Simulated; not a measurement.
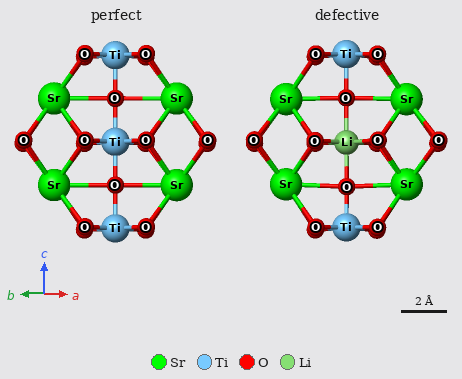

Left: perfect SrTiO3. Right: the same region with one point defect, after relaxing the atoms in a supercell of 40 sites. The picture is a ball-and-stick view of the atoms within 5.4 Å of one point, in a slice 4.2 Å thick across the line of sight, seen from a free direction.

Method: DFT, PBEsol, PAW, plane waves. Set-up: plane-wave cutoff 420 eV; k-point mesh 1 × 1 × 1; mesh shifted by (0.25, 0.25, 0.25); collinear spin. Fermi-Dirac smearing of 0.01 eV. A uniform background neutralises the charged cell. The axes drawn are those of the host's conventional cell.

**What kind of defect was made?**

A titanium atom is replaced by lithium.

The charge state of the cell is +1.

**How does the lattice respond?**

In the host the Ti atom has 6 O at 1.95 Å; the Li atom ends with 6 O at 1.98 to 2.01 Å. Of the host's atoms, an oxygen atom moves furthest from its site, by 0.08 Å. The Li atom itself moves 0.07 Å from where it was put. The cell's net moment is 4.00 μB.

Limits of the set-up: the periodic images lie only 7.8 Å apart, so the values are limited by the cell's size; the cell is charged, on a uniform background, and energies carry no finite-size correction.

Timing: the PBEsol relaxation behind this (40 atoms in its input) needed 9.8 s (wall time) on one NVIDIA GB200 GPU, with 8 threads of Arm Neoverse V2. Command: `dft run in.yaml --threads 8 --pin off --max-ram 118750MiB --runs-dir r --events-out ev --progress --plain --backend cuda --devices 0, --max-vram 170GiB`. The machine was shared with other jobs. The program was a development build.
